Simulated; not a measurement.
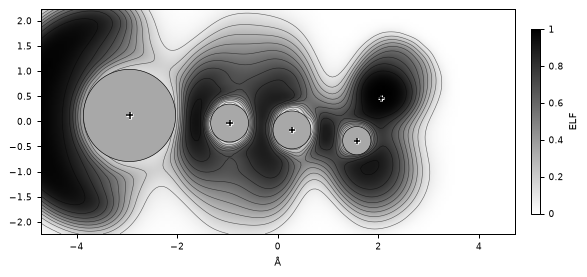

The ELF on a plane through atoms (crosses mark nuclei in the plane; grey discs cover the cores).

Method: isolated molecule in a Gaussian basis; Kohn-Sham density functional theory, functional PBE0.

Candidates:
A. CH₄AlBSn
B. C₂HGaO
C. CH₄AlNSn

### Which candidate gave the map?

Candidate B: C₂HGaO on the molecular plane, which holds C, Ga, O and H. C–C (1.25 Å): the ELF peaks at about 0.85 between the atoms: a short, multiple covalent bond. C–O (1.31 Å): the ELF peaks at about 0.90 between the atoms; a polar covalent bond.

Cost: 3 timed runs behind this (inputs of 5 to 8 atoms) took 19 to 32 s of wall time each, on one thread of AMD EPYC (Zen 3). The hosts were shared, and the program was a development build.
